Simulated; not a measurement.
# Calculations on SiH$_{4}$BrF

Part 1: Relaxation

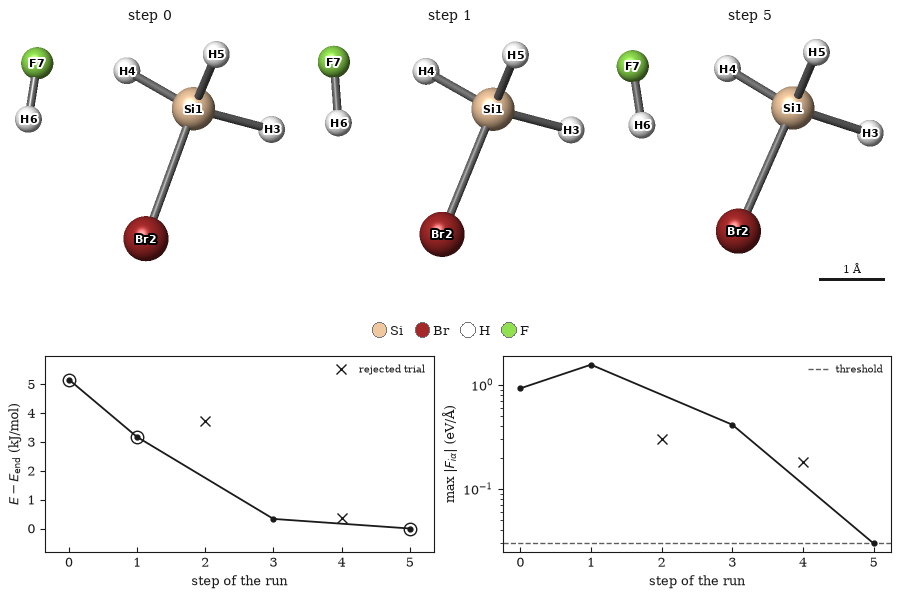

Frames of a relaxation of SiH4BrF, marked on the history of the run. A ball-and-stick model, seen at a tilt.

The run was meant to prepare an end point of a later path (reaction) calculation, from a guessed geometry; whether the relaxed structure still is that end point isn't judged here.

All numbers below come from an electronic-structure code, RKS PBE0-D4/def2-SVP.

Input file:
```yaml
crystal:
  periodic: [false, false, false]
  atoms:
    - { symbol: Si, position_ang: [-0.612999, 0.223139, -0.63189] }
    - { symbol: Br, position_ang: [0.175448, -1.923978, -0.4863] }
    - { symbol: H, position_ang: [-1.583754, 0.189855, -1.762797] }
    - { symbol: H, position_ang: [-1.307729, 0.567322, 0.630316] }
    - { symbol: H, position_ang: [0.518525, 1.12377, -0.952828] }
    - { symbol: H, position_ang: [1.504564, -0.531637, 1.553845] }
    - { symbol: F, position_ang: [1.305844, 0.351529, 1.649554] }
basis:
  gaussian: { orbitals: def2-SVP }
hamiltonian:
  xc: pbe0
  dispersion: d4
relax:
  f_tol: 0.03
  max_steps: 50
output:
  orbitals: {}
```

Run as
```bash
dft run input.yaml --threads 2 --pin off --max-ram 3072MiB --backend cpu --events-out ev --progress --plain --runs-dir out
```

Q: What happens along the run?

A: The largest move after the best rigid fit is that of H6, 0.26 Å. Largest moves by element: H 0.26 Å, Br 0.18 Å, F 0.10 Å, Si 0.02 Å. Among the contacts that change: Si1–Br2 2.292 → 2.256 Å, H6–F7 0.910 → 0.930 Å. The energy falls by 5.16 kJ/mol in 3 accepted moves (5 points after the start). Largest force component: 0.93 eV/Å at the start, 0.03 eV/Å at the end. The line search rejected the trial steps at points 2, 4 of the run, counted from 0. From step 0 to 1: H6 moves most (0.19 Å), energy −1.99 kJ/mol. From step 1 to 5: Br2 moves most (0.08 Å), energy −3.17 kJ/mol.

```tsv
step	E − E(0), kJ/mol	largest force component, eV/Å	note
0	0.00	0.9254	
1	-1.99	1.5632	
2	-1.42	0.3047	rejected
3	-4.83	0.4140	
4	-4.79	0.1793	rejected
5	-5.16	0.0299
```

Limits of the set-up: the start holds two separate molecules, 2.8 Å apart at their closest, whose relative position is a soft coordinate.

Part 2: Relaxation

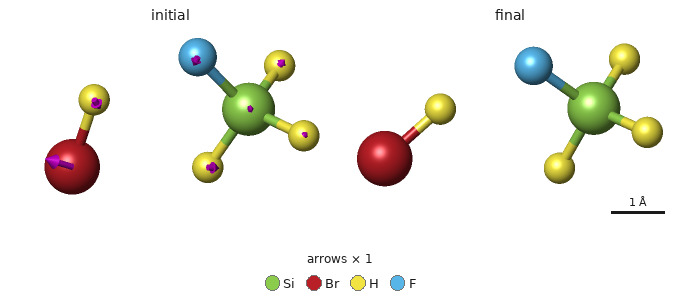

The structure of SiH4BrF before (left) and after (right) a relaxation, at one scale. The purple arrows give the displacements, at their true length.

The picture is a ball-and-stick view, seen at a tilt.

The run was meant to prepare an end point of a later path (reaction) calculation, from a guessed geometry; whether the relaxed structure still is that end point isn't judged here.

Computed with an electronic-structure code, RKS PBE0-D4/def2-SVP. Settings: no spin polarisation; force threshold 0.03 eV/Å; at most 50 steps.

**Summarise the run.**

The Br atom moves most after the best rigid fit: 0.66 Å. By element the largest moves are Br 0.66 Å, H 0.28 Å, F 0.21 Å, Si 0.11 Å. Among the contacts that change: Br–H 1.472 → 1.428 Å, F–Si 1.658 → 1.640 Å, H–Si 1.479 → 1.487 Å. Among the angles between lasting bonds that change: H–Si–F 110.6° → 107.7°. The energy falls by 0.137 eV in 6 geometry steps. The largest force component goes from 0.81 to 0.019 eV/Å. The run took 18 s on 2 threads of AMD EPYC 7R43 64-Core Processor (Zen 3), with other jobs on the host, peak memory 0.2 GiB.

Part 3: Path

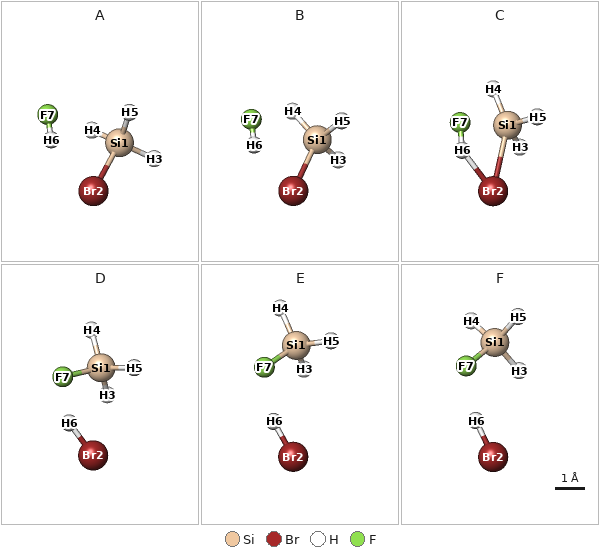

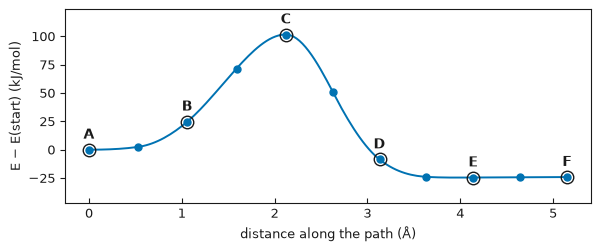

A search for the minimum-energy path of SiH4BrF, made up at the start of SiH₃Br and HF by the nudged elastic band. Images are numbered from 0 (start) to 10 (end). Frames A to F are images 0, 2, 4, 6, 8, 10. Style: ball-and-stick. Shown at a tilt.

Computed with RKS PBE0-D4/def2-SVP. Settings: 9 movable images; climbing image; force threshold 0.03 eV/Å; iteration limit 59; starting path through a guess of the saddle point.

Question: Describe the mechanism and the energy profile.

Answer: Breaking: H6–F7 (0.93 → 1.04 at the top → 1.99 Å), Si1–Br2 (2.26 → 2.61 at the top → 4.26 Å). Forming: Br2–H6 (2.39 → 1.83 at the top → 1.43 Å), Si1–F7 (3.04 → 1.96 at the top → 1.64 Å). The highest point, image 4, lies 101.6 kJ/mol above the start and 125.7 kJ/mol above the end; the end is at −24.1 kJ/mol relative to the start. Image 8 lies below both ends, at −24.5 kJ/mol, which points to an intermediate minimum that so few images don't resolve. The band converged in 17 iterations. The largest component of the band force went from 3.5 to 0.022 eV/Å. The climbing image converged on the top of the path. Its vibrational analysis gives one imaginary mode (346i cm⁻¹), as a transition state must have.

Limits of the set-up: the start holds two separate molecules, 2.4 Å apart at their closest, whose relative position is a soft coordinate.
